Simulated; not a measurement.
**ErAlS2: what a guessed cell relaxes into**

Aim: relax a trial structure of ErAlS2 and see where it ends.

Program: an electronic-structure code. Level of theory: DFT PBE, scalar-relativistic, plane waves, PAW; 4f electrons in the core of a trivalent norm-conserving potential. These are calculated values, not measurements.

## (1) The structure to begin with

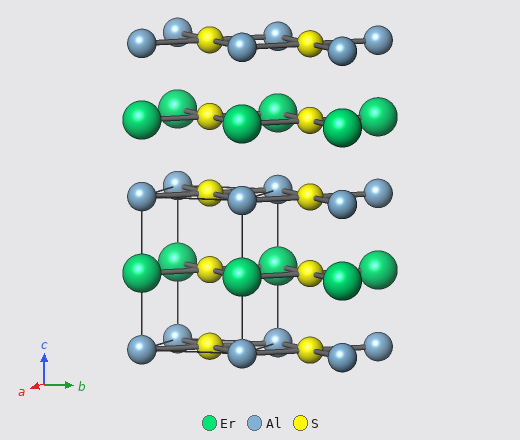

The starting structure, seen slightly off an axis (erbium green, aluminium light blue, sulfur yellow). 1×2×2 cells are drawn. Atoms on the faces are drawn again on the opposite ones.

Coordinates:

```
Er Al S
1.0
     3.86329    0.00000    0.00000
     0.00000    3.86329    0.00000
     0.00000    0.00000    5.59335
Er Al S
1 1 2
Direct
  0.00000 0.00000 0.50000
  0.00000 0.00000 0.00000
  0.50000 0.50000 0.00000
  0.50000 0.50000 0.50000
```

The cell is invented: random cell by space group and Wyckoff sites (P4/mmm, No. 123). The dimensions are guesses.

## (2) Probe: one point on a coarse mesh

Contents of input.yaml:

```yaml
crystal:
  lattice:
    - [3.86328701, 0.0, 0.0]
    - [0.0, 3.86328701, 0.0]
    - [0.0, 0.0, 5.59334906]
  atoms:
    - { symbol: Er, position: [0.0, 0.0, 0.5] }
    - { symbol: Al, position: [0.0, 0.0, 0.0] }
    - { symbol: S, position: [0.5, 0.5, 0.0] }
    - { symbol: S, position: [0.5, 0.5, 0.5] }
basis:
  ecutwfc: 770
kpoints:
  mp_grid: { grid: [4, 4, 4] }
hamiltonian:
  xc: pbe
  pseudopotentials:
    kind: paw
    paw: { Er: "pseudopotentials/pbe/nc/lanthanide_3plus/Er.nc.paw" }
scf:
  occupations: { method: gaussian, width: 0.1 }
  lower_state_search: "off"
output:
  forces: true
  stress: true
  eigenvalues: true
```

Started as:

```bash
dft run input.yaml --threads 1 --pin off --max-ram 2560MiB --backend cpu --events-out ev --progress --plain --runs-dir out
```

Standard output, shortened:

```text
[...]
SCF converged after 9 iterations
Free energy (F): -3571.987011 eV
[...]
E sigma→0 (E₀):  -3571.978710 eV
Entropy (-TS):   -0.016603 eV (-4.151 meV/atom)
Fermi energy:    8.768690 eV
[...]
--- Forces (eV/Å), atoms counted from 1 ---
  atom   1  Er     0.00000000     0.00000000     0.00000000
  atom   2  Al    -0.00000000     0.00000000     0.00000000
  atom   3  S      0.00000000     0.00000000     0.00000000
  atom   4  S      0.00000000    -0.00000000     0.00000000
[...]
--- Stress (GPa, compression-positive) ---
       -5.004180       0.000000       0.000000
        0.000000      -5.004180       0.000000
        0.000000       0.000000      19.135909
  P = ⅓ Tr σ = 3.0425 GPa (30.425 kbar)
--- Band table (eV; the first three rows and the last of 18) ---
  k-point 0: bands = ["-42.5533", "-16.4185", "-16.3941", "-16.3941", "-5.6936", "-3.7102", "2.8828", "4.9882", "5.2275", "5.2275", "6.6916", "6.6916", "7.9370", "9.7769", "10.7235", "10.7235", "10.7377"]
[...]
```

Wall time 9.1 s (1 thread of Intel Xeon at 2.50GHz (Skylake/Cascade Lake), shared host); peak memory 0.4 GiB.

The probe gives pressure 3.0 GPa, largest force 0.00 eV/Å, gap on this mesh none (metal). A cheap, loose relaxation comes first.

## (3) Rough relaxation on the coarse mesh

input.yaml: that of step 2 with these lines changed.

```diff
@@ -26 +26,6 @@
   eigenvalues: true
+relax:
+  adjacent_minimum: "off"
+  f_tol: 0.04
+  max_steps: 70
+  cell: { stress_tol: 0.4 }
```

Started as:

```bash
dft run input.yaml --threads 1 --pin off --max-ram 2560MiB --backend cpu --events-out ev --progress --plain --runs-dir out
```

Standard output:

```text
Warning: RAYON_NUM_THREADS=1 ignored (pool sized by the plan → 1); use --threads N
Er: read from a norm-conserving record beside PAW files; such a site has no one-centre terms, and under a hybrid no exact exchange with its core (scaled_semilocal), whatever hamiltonian.pseudopotentials.frozen_core_exchange says
Engine: dft, x86_64-unknown-linux-gnu
Pseudopotentials: kind: paw
Pseudopotential: Er, nc, valence charge 11, recommended cutoff 761.918815 eV (normal), <dir>
Pseudopotential: Al, paw, valence charge 3, recommended cutoff 420 eV (normal), Al.paw
Pseudopotential: S, paw, valence charge 6, recommended cutoff 420 eV (normal), S.paw
Functional definition: PBE
  parameter kappa = 0.804
  parameter beta = 0.06672455060314922
  exchange = pbe_x(kappa = kappa, mu = beta*pi^2/3)
  correlation = pbe_c(beta = beta)
Crystal: 4 atoms, lattice volume = 83.481 Å³
Basis set: ecut = 770 eV, 4089 PW (Γ), exchange–correlation on 72×72×108 points (8 copies of the dense FFT grid, shifted against one another)
Bands: 17, of which v1, the nominal top of the filled ones, is band 13 counted from 1 (12 counted from 0)
Symmetry: 16 space group operations
Space group: P4/mmm (ITA 123), of the structure as read, at distance tolerance 4.4e-5 Å
k-points: 18 of 64
Non-local potential: Er, projectors of the file, l = 0: 2, l = 1: 2, l = 2: 2, l = 3: 1
Non-local potential: Al, projectors of the file, l = 0: 2, l = 1: 2, l = 2: 1
Non-local potential: S, projectors of the file, l = 0: 2, l = 1: 2, l = 2: 2
PAW form: soft (Blöchl's): semilocal exchange-correlation on the pseudo side does not see the compensation charge
PAW one-centre angular grid: Al, 110 points (default); XC on 64 Gauss nodes
PAW one-centre angular grid: S, 110 points (default); XC on 64 Gauss nodes
Initial density: superposition of atomic densities (chi_scale 0.1, normalization cell, long waves kept (reshape's long-wave potential 0.01 eV rms))
Initial wavefunctions: pseudopotential atomic-orbital guess
Functional: x = pbe(κ = 0.804, μ = 0.2195149727645171), c = pbe(β = 0.06672455060314922)
SCF iter   1: F=—  HF=-3572.872660 eV  |F-HF|=—  |Δ(HF+E_count)|=         —  Δρ=5.22e-2  dr2=5.47e0  ethr=3.10e-3  ⟨swp⟩=5.4  Hψ=1626  notcnv=0
preconditioner: auto → Kerker (q_TF=auto, 2.246 Å⁻¹)  [metal: Δε(μ)=0.065 eV  Ē_g=6.867 eV  σ=0.100 eV  W_gap=0.34  n_scr=14 (ndim 8)  ℏωp=17.2 eV  f_vac=0.000  D(μ)=5.51/eV (n_scr^D=58)]
SCF iter   2: F=—  HF=-3572.090760 eV  |F-HF|=—  |Δ(HF+E_count)|=   7.82e-1  Δρ=1.77e-2  dr2=4.25e-1  ethr=3.10e-3  ⟨swp⟩=3.6  Hψ=726  notcnv=0  defer=1
SCF iter   3: F=—  HF=-3572.011036 eV  |F-HF|=—  |Δ(HF+E_count)|=   7.97e-2  Δρ=9.52e-3  dr2=1.37e-1  ethr=1.63e-3  ⟨swp⟩=2.6  Hψ=419  notcnv=0
SCF iter   4: F=—  HF=-3571.986393 eV  |F-HF|=—  |Δ(HF+E_count)|=   2.46e-2  Δρ=2.04e-3  dr2=5.34e-3  ethr=5.26e-4  ⟨swp⟩=3.5  Hψ=567  notcnv=0
SCF iter   5: F=—  HF=-3571.986871 eV  |F-HF|=—  |Δ(HF+E_count)|=   4.78e-4  Δρ=5.65e-4  dr2=3.24e-4  ethr=2.05e-5  ⟨swp⟩=2.7  Hψ=623  notcnv=0
SCF iter   6: F=—  HF=-3571.986962 eV  |F-HF|=—  |Δ(HF+E_count)|=   9.08e-5  Δρ=1.26e-4  dr2=1.87e-5  ethr=1.25e-6  ⟨swp⟩=2.1  Hψ=427  notcnv=0
SCF iter   7: F=—  HF=-3571.987011 eV  |F-HF|=—  |Δ(HF+E_count)|=   4.95e-5  Δρ=3.24e-5  dr2=1.44e-6  ethr=7.19e-8  ⟨swp⟩=2.1  Hψ=470  notcnv=0
SCF iter   8: F=—  HF=-3571.987011 eV  |F-HF|=—  |Δ(HF+E_count)|=   8.35e-8  Δρ=1.09e-5  dr2=3.06e-7  ethr=5.52e-9  ⟨swp⟩=2.4  Hψ=479  notcnv=0
SCF iter   9: F=-3571.987011 eV  HF=-3571.987011 eV  |F-HF|=2.27e-8  |Δ(HF+E_count)|=   3.16e-8  Δρ=3.68e-6  dr2=3.65e-8  ethr=3.85e-10  ⟨swp⟩=6.6  Hψ=1398  notcnv=0
SCF 1 converged in 9 iterations: F = -3571.987011 eV  dr2 = 3.65e-8
relax step   1: F+E_penalty+E_count = -3571.98701110 eV  Δ(F+E_penalty+E_count) = +0.000e0 eV  max|allowed force component| = 5.522e-30 eV/Å  Δτ_max = 0.0000 Å  P = +3.043 GPa  Ω = 83.481 Å³  (9 SCF iters, dr2 threshold 1.00e-7 eV, accepted)
Crystal: 4 atoms, lattice volume = 85.480 Å³
Basis set: ecut = 770 eV, 4155 PW (Γ), exchange–correlation on 72×72×108 points (8 copies of the dense FFT grid, shifted against one another)
Initial density: handed on by an earlier stage of this run
Initial wavefunctions: those handed on with the density
iter 1 solved again at ethr=3.37e-4 eV; its pass at ethr=3.10e-3 eV (dr2=8.75e-2 eV) is discarded
SCF iter   1: F=—  HF=-3572.470874 eV  |F-HF|=—  |Δ(HF+E_count)|=         —  Δρ=7.02e-3  dr2=8.84e-2  ethr=3.37e-4  ⟨swp⟩=1.0  Hψ=2180  notcnv=0
preconditioner: auto → Kerker (q_TF=auto, 2.237 Å⁻¹)  [metal: Δε(μ)=0.083 eV  Ē_g=7.479 eV  σ=0.100 eV  W_gap=0.44  n_scr=16 (ndim 8)  ℏωp=17.0 eV  f_vac=0.000  D(μ)=2.53/eV (n_scr^D=16)]
SCF iter   2: F=—  HF=-3572.453197 eV  |F-HF|=—  |Δ(HF+E_count)|=   1.77e-2  Δρ=3.32e-3  dr2=1.95e-2  ethr=3.37e-4  ⟨swp⟩=1.1  Hψ=307  notcnv=0
SCF iter   3: F=—  HF=-3572.447764 eV  |F-HF|=—  |Δ(HF+E_count)|=   5.43e-3  Δρ=9.40e-4  dr2=1.81e-3  ethr=7.51e-5  ⟨swp⟩=1.9  Hψ=364  notcnv=0
SCF iter   4: F=—  HF=-3572.447251 eV  |F-HF|=—  |Δ(HF+E_count)|=   5.12e-4  Δρ=2.40e-4  dr2=6.66e-5  ethr=6.98e-6  ⟨swp⟩=2.3  Hψ=475  notcnv=0
SCF iter   5: F=—  HF=-3572.447306 eV  |F-HF|=—  |Δ(HF+E_count)|=   5.52e-5  Δρ=4.27e-5  dr2=3.95e-6  ethr=2.56e-7  ⟨swp⟩=2.3  Hψ=516  notcnv=0
SCF iter   6: F=—  HF=-3572.447306 eV  |F-HF|=—  |Δ(HF+E_count)|=   9.97e-8  Δρ=1.77e-5  dr2=4.73e-7  ethr=1.54e-9  ⟨swp⟩=7.2  Hψ=1650  notcnv=0
SCF iter   7: F=-3572.447306 eV  HF=-3572.447306 eV  |F-HF|=1.99e-8  |Δ(HF+E_count)|=   8.43e-8  Δρ=5.30e-6  dr2=4.74e-8  ethr=1.54e-9  ⟨swp⟩=4.8  Hψ=1064  notcnv=0
SCF 2 converged in 7 iterations: F = -3572.447306 eV  dr2 = 4.74e-8
relax step   2: F+E_penalty+E_count = -3572.44730619 eV  Δ(F+E_penalty+E_count) = -4.603e-1 eV  max|allowed force component| = 1.491e-30 eV/Å  Δτ_max = 0.0000 Å  P = +1.298 GPa  Ω = 85.480 Å³  energy of the carried Pulay correction = -4.197e-5 eV  (7 SCF iters, dr2 threshold 4.00e-7 eV, accepted)
Crystal: 4 atoms, lattice volume = 85.408 Å³
Basis set: ecut = 770 eV, 4183 PW (Γ), exchange–correlation on 72×72×108 points (8 copies of the dense FFT grid, shifted against one another)
iter 1 solved again at ethr=8.17e-4 eV; its pass at ethr=3.10e-3 eV (dr2=2.12e-1 eV) is discarded
SCF iter   1: F=—  HF=-3572.835380 eV  |F-HF|=—  |Δ(HF+E_count)|=         —  Δρ=1.09e-2  dr2=2.13e-1  ethr=8.17e-4  ⟨swp⟩=1.0  Hψ=2296  notcnv=0
preconditioner: auto → Kerker (q_TF=auto, 2.238 Å⁻¹)  [metal: Δε(μ)=0.094 eV  Ē_g=7.593 eV  σ=0.100 eV  W_gap=0.43  n_scr=16 (ndim 8)  ℏωp=17.0 eV  f_vac=0.000  D(μ)=1.63/eV (n_scr^D=6)]
SCF iter   2: F=—  HF=-3572.795073 eV  |F-HF|=—  |Δ(HF+E_count)|=   4.03e-2  Δρ=4.00e-3  dr2=3.70e-2  ethr=8.17e-4  ⟨swp⟩=1.2  Hψ=320  notcnv=0
preconditioner: auto → none  [insulator: Δε(μ)=0.127 eV  Ē_g=7.518 eV  σ=0.100 eV  W_gap=0.62  n_scr=16 (ndim 8)  ℏωp=17.0 eV  f_vac=0.000  D(μ)=2.53/eV (n_scr^D=16)  ε∞_Penn≈6.1]
SCF iter   3: F=—  HF=-3572.784596 eV  |F-HF|=—  |Δ(HF+E_count)|=   1.05e-2  Δρ=1.32e-3  dr2=2.49e-3  ethr=1.42e-4  ⟨swp⟩=2.4  Hψ=524  notcnv=0
SCF iter   4: F=—  HF=-3572.784039 eV  |F-HF|=—  |Δ(HF+E_count)|=   5.57e-4  Δρ=5.49e-4  dr2=5.46e-4  ethr=9.58e-6  ⟨swp⟩=2.5  Hψ=602  notcnv=0
SCF iter   5: F=—  HF=-3572.783892 eV  |F-HF|=—  |Δ(HF+E_count)|=   1.46e-4  Δρ=1.41e-4  dr2=1.75e-5  ethr=2.10e-6  ⟨swp⟩=2.1  Hψ=434  notcnv=0
SCF iter   6: F=—  HF=-3572.783955 eV  |F-HF|=—  |Δ(HF+E_count)|=   6.28e-5  Δρ=3.21e-5  dr2=7.61e-7  ethr=6.74e-8  ⟨swp⟩=2.1  Hψ=496  notcnv=0
SCF iter   7: F=-3572.783955 eV  HF=-3572.783955 eV  |F-HF|=2.78e-9  |Δ(HF+E_count)|=   9.63e-8  Δρ=3.81e-6  dr2=8.65e-9  ethr=1.54e-9  ⟨swp⟩=6.8  Hψ=1540  notcnv=0
SCF 3 converged in 7 iterations: F = -3572.783955 eV  dr2 = 8.65e-9
relax step   3: F+E_penalty+E_count = -3572.78395505 eV  Δ(F+E_penalty+E_count) = -3.366e-1 eV  max|allowed force component| = 1.026e-29 eV/Å  Δτ_max = 0.0000 Å  P = +2.456 GPa  Ω = 85.408 Å³  energy of the carried Pulay correction = -4.224e-5 eV  (7 SCF iters, dr2 threshold 4.00e-7 eV, accepted)
[... 12 lines left out ...]
relax step   4: F+E_penalty+E_count = -3573.05685751 eV  Δ(F+E_penalty+E_count) = -2.729e-1 eV  max|allowed force component| = 2.305e-28 eV/Å  Δτ_max = 0.0000 Å  P = +2.164 GPa  Ω = 87.355 Å³  energy of the carried Pulay correction = -8.233e-5 eV  (7 SCF iters, dr2 threshold 4.00e-7 eV, accepted)
[... 12 lines left out ...]
relax step   5: F+E_penalty+E_count = -3573.22178840 eV  Δ(F+E_penalty+E_count) = -1.649e-1 eV  max|allowed force component| = 4.260e-29 eV/Å  Δτ_max = 0.0000 Å  P = +1.720 GPa  Ω = 89.596 Å³  energy of the carried Pulay correction = -1.272e-4 eV  (7 SCF iters, dr2 threshold 4.00e-7 eV, accepted)
[... 11 lines left out ...]
relax step   6: F+E_penalty+E_count = -3573.27699794 eV  Δ(F+E_penalty+E_count) = -5.521e-2 eV  max|allowed force component| = 3.759e-30 eV/Å  Δτ_max = 0.0000 Å  P = -0.602 GPa  Ω = 94.272 Å³  energy of the carried Pulay correction = -2.154e-4 eV  (6 SCF iters, dr2 threshold 4.00e-7 eV, accepted)
[... 10 lines left out ...]
relax step   7: F+E_penalty+E_count = -3573.28283652 eV  Δ(F+E_penalty+E_count) = -5.839e-3 eV  max|allowed force component| = 1.491e-30 eV/Å  Δτ_max = 0.0000 Å  P = +0.014 GPa  Ω = 94.121 Å³  energy of the carried Pulay correction = -2.132e-4 eV  (5 SCF iters, dr2 threshold 4.00e-7 eV, accepted)
[... 10 lines left out ...]
relax step   8: F+E_penalty+E_count = -3573.30664318 eV  Δ(F+E_penalty+E_count) = -2.381e-2 eV  max|allowed force component| = 4.314e-31 eV/Å  Δτ_max = 0.0000 Å  P = +0.297 GPa  Ω = 94.121 Å³  stress off target by 6.38e-1 GPa  SCF on the basis re-selected at this cell (its energy is not comparable with the rows above)  (5 SCF iters)
[... 11 lines left out ...]
relax step   9: F+E_penalty+E_count = -3573.30839066 eV  Δ(F+E_penalty+E_count) = -1.747e-3 eV  max|allowed force component| = 3.254e-30 eV/Å  Δτ_max = 0.0000 Å  P = +0.016 GPa  Ω = 95.013 Å³  energy of the carried Pulay correction = -1.641e-5 eV  (5 SCF iters, dr2 threshold 4.00e-7 eV, accepted)
Basis set: ecut = 770 eV, 4613 PW (Γ), exchange–correlation on 72×72×144 points (8 copies of the dense FFT grid, shifted against one another)
iter 1 solved again at ethr=1.90e-8 eV; its pass at ethr=3.10e-3 eV (dr2=4.93e-6 eV) is discarded
SCF iter   1: F=—  HF=-3573.308373 eV  |F-HF|=—  |Δ(HF+E_count)|=         —  Δρ=1.40e-5  dr2=2.12e-7  ethr=1.90e-8  ⟨swp⟩=3.7  Hψ=2691  notcnv=0
preconditioner: auto → Kerker (q_TF=auto, 2.198 Å⁻¹)  [metal: Δε(μ)=0.051 eV  Ē_g=7.567 eV  σ=0.100 eV  W_gap=0.28  n_scr=16 (ndim 8)  ℏωp=16.2 eV  f_vac=0.000  D(μ)=3.95/eV (n_scr^D=38)]
SCF iter   2: F=—  HF=-3573.308408 eV  |F-HF|=—  |Δ(HF+E_count)|=   3.54e-5  Δρ=7.53e-6  dr2=6.96e-8  ethr=8.15e-10  ⟨swp⟩=2.2  Hψ=417  notcnv=0
SCF iter   3: F=—  HF=-3573.308408 eV  |F-HF|=—  |Δ(HF+E_count)|=   1.01e-8  Δρ=1.95e-6  dr2=6.59e-9  ethr=2.68e-10  ⟨swp⟩=2.3  Hψ=443  notcnv=0
SCF iter   4: F=-3573.308408 eV  HF=-3573.308408 eV  |F-HF|=1.33e-10  |Δ(HF+E_count)|=   1.39e-9  Δρ=4.54e-7  dr2=4.69e-10  ethr=9.85e-12  ⟨swp⟩=6.5  Hψ=1512  notcnv=0
SCF 10 converged in 4 iterations: F = -3573.308408 eV  dr2 = 4.69e-10
relax step  10: F+E_penalty+E_count = -3573.30840844 eV  Δ(F+E_penalty+E_count) = -1.778e-5 eV  max|allowed force component| = 3.648e-30 eV/Å  Δτ_max = 0.0000 Å  P = +0.017 GPa  Ω = 95.013 Å³  stress off target by 5.20e-2 GPa  SCF on the basis re-selected at this cell (its energy is not comparable with the rows above)  (4 SCF iters)
basis re-selected at this cell: Δ(F+E_penalty+E_count) = -1.778e-5 eV, ΔP = +0.000 GPa vs the last step (what re-selecting the basis moved, of the pressure what is left beyond the Pulay correction that the steps carried, after the strain that the cell walked since its last selection, with what the two solves' SCF thresholds leave and, on support functions, any second-order correction that the steps lacked; it is no measure of the basis error at this ecutwfc). The dense FFT grid was sized anew with the basis: this SCF ran on 36×36×72 points, the steps before it on 36×36×64, so part of this shift can come from that change (see relax.cell in the input reference). This SCF's stress stands 5.20e-2 GPa from its target on what of the cell is left free (relax.cell.stress_tol is 4.00e-1 GPa) and its largest allowed force component is 3.65e-30 eV/Å (relax.f_tol is 4.00e-2 eV/Å): within both
SCF converged after 4 iterations
Free energy (F): -3573.308408 eV
Harris-Foulkes:  -3573.308408 eV  (|F-HF|=1.33e-10)
Internal energy: -3573.288654 eV  (E = F + TS)
E sigma→0 (E₀):  -3573.298531 eV
Entropy (-TS):   -0.019754 eV (-4.939 meV/atom)
Fermi energy:    7.291416 eV
--- Per-component energies (eV) ---
  E_band       = -171.439007
  E_kinetic    = 539.140708
  E_local      = -1133.746309  (includes V_loc(G=0)·N_el)
  E_nonlocal   = 61.405475
  E_hartree    = 393.035342
  E_xc         = -547.142231
  E_vxc        = -410.940031  (∫ρ·V_xc dr)
  E_paw        = -1667.707668  (= ΣΔE_a)
  E_vpaw       = -13.370165  (= ΣTr[D̂ρ^β])
  E_aug_tail   = 0.000001  (compensation charges beyond the density's cutoff)
  E_ewald      = -1218.273973
  E_smearing   = -0.019754  (= −TS)
  E_closure    = -0.000000  (closes the sum)
  Σ components = -3573.308408   (vs F -3573.308408, Δ=0.00e0)
--- Forces (eV/Å), atoms counted from 1 ---
  atom   1  Er    -0.00000000     0.00000000     0.00000000
  atom   2  Al    -0.00000000    -0.00000000     0.00000000
  atom   3  S     -0.00000000     0.00000000     0.00000000
  atom   4  S      0.00000000     0.00000000     0.00000000
  max |Σ_I F_I| component: 7.49e-30 eV/Å
--- Stress (GPa, compression-positive) ---
       -0.001084       0.000000       0.000000
        0.000000      -0.001084       0.000000
        0.000000       0.000000       0.051964
  P = ⅓ Tr σ = 0.0166 GPa (0.166 kbar)
--- Band table (eV; the first three rows and the last of 18) ---
  k-point 0: bands = ["-44.3879", "-18.2521", "-18.1932", "-18.1932", "-7.0308", "-6.1512", "2.3495", "4.3340", "4.3340", "4.6709", "4.6709", "4.9113", "5.3509", "5.8175", "8.8124", "8.9710", "9.7643"]
  k-point 1: bands = ["-44.3879", "-18.2522", "-18.1932", "-18.1932", "-7.0071", "-6.1848", "2.6249", "4.3457", "4.3761", "4.3761", "4.6167", "4.6167", "5.5035", "5.8206", "8.4474", "8.9714", "9.8311"]
  k-point 2: bands = ["-44.3879", "-18.2522", "-18.1932", "-18.1932", "-6.9813", "-6.2202", "3.3000", "3.4555", "4.4625", "4.4625", "4.5183", "4.5183", "5.6318", "5.8238", "8.1457", "8.9717", "9.9002"]
  k-point 17: bands = ["-44.3691", "-18.4218", "-18.4218", "-18.2068", "-6.4524", "-4.9876", "2.0233", "2.0233", "3.1492", "3.1492", "4.3600", "4.4678", "5.3992", "7.4665", "7.7270", "7.7270", "10.7224"]
--- Relaxed structure (8 steps of the walk, 8 accepted, 2 SCFs on fresh bases) ---
  F+E_penalty+E_count = -3573.30840844 eV   max|allowed force component| = 3.648e-30 eV/Å   (the final SCF, on the basis selected at the relaxed cell)
  cell:  # Å, volume = 95.0133 Å³
    - [3.6610429742420236, -1.2023400030882904e-33, 0.0]
    - [-5.213686739055418e-34, 3.6610429742420236, 0.0]
    - [0.0, 0.0, 7.088834013583205]
  atoms:
    - { symbol: Er, position: [6.558667726566263e-34, 2.4536583537119296e-35, 0.5000000000000001] }
    - { symbol: Al, position: [3.536383786012794e-34, 2.492605311744277e-35, 0.0] }
    - { symbol: S, position: [0.5000000000000001, 0.5000000000000001, 0.0] }
    - { symbol: S, position: [0.5000000000000001, 0.5000000000000001, 0.5000000000000001] }
```

Run time: 1.7 min. Hardware: 1 thread of Intel Xeon at 2.50GHz (Skylake/Cascade Lake), shared host; peak memory 0.45 GiB.

Relaxation path:

| step | E - E(step 1) (eV/cell) | largest force component (eV/Å) | pressure (GPa) | volume (Å³) |
| --- | --- | --- | --- | --- |
| 1 | 0.0000 | 0.0000 | 3.04 | 83.48 |
| 2 | -0.4603 | 0.0000 | 1.30 | 85.48 |
| 3 | -0.7969 | 0.0000 | 2.46 | 85.41 |
| 4 | -1.0698 | 0.0000 | 2.16 | 87.35 |
| 5 | -1.2348 | 0.0000 | 1.72 | 89.60 |
| 6 | -1.2900 | 0.0000 | -0.60 | 94.27 |
| 7 | -1.2958 | 0.0000 | 0.01 | 94.12 |
| 8 | -1.3196 | 0.0000 | 0.30 | 94.12 |
| 9 | -1.3214 | 0.0000 | 0.02 | 95.01 |
| 10 | -1.3214 | 0.0000 | 0.02 | 95.01 |

Step 1 is the start. Steps 8, 10 each repeat the geometry before them on a plane-wave basis chosen anew, so the energy can jump there without any move.

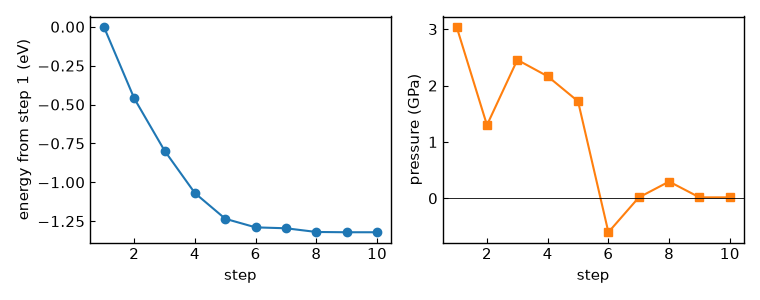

Energy and pressure along the relaxation.

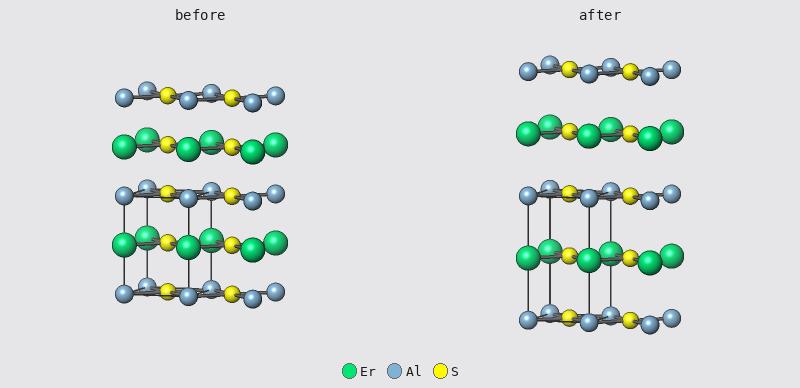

The structure before (left) and after (right) the relaxation, drawn at the same scale.

|  | before | after | change |
| --- | --- | --- | --- |
| a (Å) | 3.863 | 3.661 | -5.2 % |
| b (Å) | 3.863 | 3.661 | -5.2 % |
| c (Å) | 5.593 | 7.089 | +26.7 % |
| volume (Å³/atom) | 20.87 | 23.75 | +13.8 % |
| shortest distance (Å) | 2.732 | 2.589 | -5.2 % |
| space group (0.01 Å) | P4/mmm | P4/mmm | same |

The end holds layers, chains or molecules that no bond joins, and this functional has no dispersion term, so the space between them comes out too large.

Forces and stress were held to the start's 16 operations: a distortion of lower symmetry was not tested.

[end of part 1 of 2]
